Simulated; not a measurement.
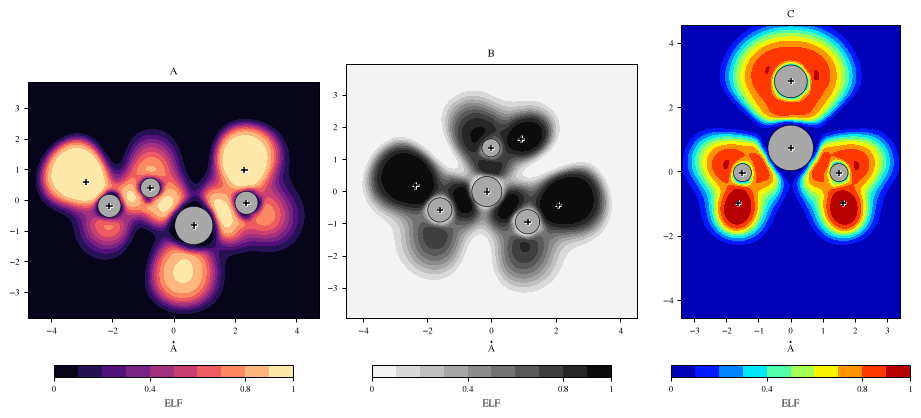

The ELF of 3 systems, each on a plane through atoms (crosses mark nuclei in the plane; grey discs cover the cores).

All numbers below come from an electronic-structure code, RKS PBE0-D4/def2-TZVPP.

System 1: C2H7BO···CH4, the plane of atoms B1, O6 and H16. The product side of a reaction path; geometry: PBE0-D4/def2-TZVP; a saddle point, not a minimum.

```xyz
16

B    -0.0260   -0.9470   -0.6503
C     0.4601    2.3436    0.7121
C    -1.5390   -0.8010   -0.2364
C     1.0262   -1.6529    0.2750
H     1.0324    1.8974   -0.1008
O     0.4278   -0.4657   -1.8436
H    -0.5977    2.3573    0.4501
H     0.5999    1.7576    1.6203
H     0.8041    3.3632    0.8836
H    -2.1147   -0.1081   -0.8575
H    -1.6406   -0.4878    0.8066
H    -2.0269   -1.7810   -0.3021
H     0.6371   -2.5833    0.6992
H     1.9686   -1.8617   -0.2343
H     1.2465   -1.0045    1.1315
H    -0.2576   -0.0261   -2.3533
```

System 2: C2H10NSi···H, the plane of atoms N7, C8 and H14. A transition-state structure; geometry: PBE0-D4/def2-TZVP.

| atom | x (Å) | y (Å) | z (Å) |
| --- | --- | --- | --- |
| Si | -0.5921 | -0.4654 | 0.3729 |
| H | 0.6055 | 0.5515 | 1.4969 |
| H | -1.2545 | -1.1650 | -0.8037 |
| H | -0.1110 | -1.6282 | 1.1582 |
| C | -1.9473 | 0.6497 | 1.0162 |
| H | 0.9276 | 0.7980 | 0.4008 |
| N | 0.7135 | 0.3612 | -0.6846 |
| C | 1.7809 | -0.5139 | -1.1596 |
| H | -2.9343 | 0.2622 | 0.7510 |
| H | -1.8453 | 1.6427 | 0.5683 |
| H | -1.8699 | 0.7751 | 2.0960 |
| H | 0.3425 | 0.9595 | -1.4165 |
| H | 1.3872 | -1.3253 | -1.7765 |
| H | 2.5214 | 0.0466 | -1.7318 |
| H | 2.2759 | -0.9485 | -0.2875 |

System 3: AlClH2O2···H2, the plane of atoms Al1, O4 and H8. The reactant side of a reaction path; geometry: PBE0-D4/def2-TZVP; a saddle point, not a minimum.

```json
{"atom": "Al", "x (Å)": "-0.4295", "y (Å)": "-0.4605", "z (Å)": "-0.0932"}
{"atom": "Cl", "x (Å)": "-0.1153", "y (Å)": "-2.5045", "z (Å)": "-0.3242"}
{"atom": "O", "x (Å)": "-0.5278", "y (Å)": "0.4607", "z (Å)": "-1.5040"}
{"atom": "O", "x (Å)": "-0.7743", "y (Å)": "0.0869", "z (Å)": "1.4656"}
{"atom": "H", "x (Å)": "1.7871", "y (Å)": "-0.0228", "z (Å)": "0.5253"}
{"atom": "H", "x (Å)": "1.8471", "y (Å)": "0.0746", "z (Å)": "-0.2197"}
{"atom": "H", "x (Å)": "-0.7606", "y (Å)": "1.3858", "z (Å)": "-1.5390"}
{"atom": "H", "x (Å)": "-1.0268", "y (Å)": "0.9799", "z (Å)": "1.6892"}
```

> Match each panel to its system.

Panel A is system 2, C2H10NSi···H: the plane holds Si, C, N and H. C–N (1.46 Å): the ELF peaks at about 0.90 between the atoms (localised, covalent bonding). Panel B is system 1, C2H7BO···CH4: the plane holds B, C, O and H. B–O (1.36 Å): the ELF peaks at about 0.90 between the atoms, as expected for a polar covalent bond. Panel C is system 3, AlClH2O2···H2: the plane holds Al, Cl, O and H. Al1···H7 (2.37 Å): the ELF climbs to about 0.95 towards the hydrogen.

Timing: 3 timed runs behind this (PBE0-D4/def2-TZVPP; inputs of 8 to 16 atoms) took 2.2 to 4.6 s of wall time each, on 4 to 8 threads of Arm Neoverse V1 or Intel Xeon at 2.5 GHz. Launch command of the longest: `dft run in.yaml --threads 8 --pin off --events-out ev --progress --plain --max-ram 19148MiB`. The hosts were shared with other jobs. The program was a development build.
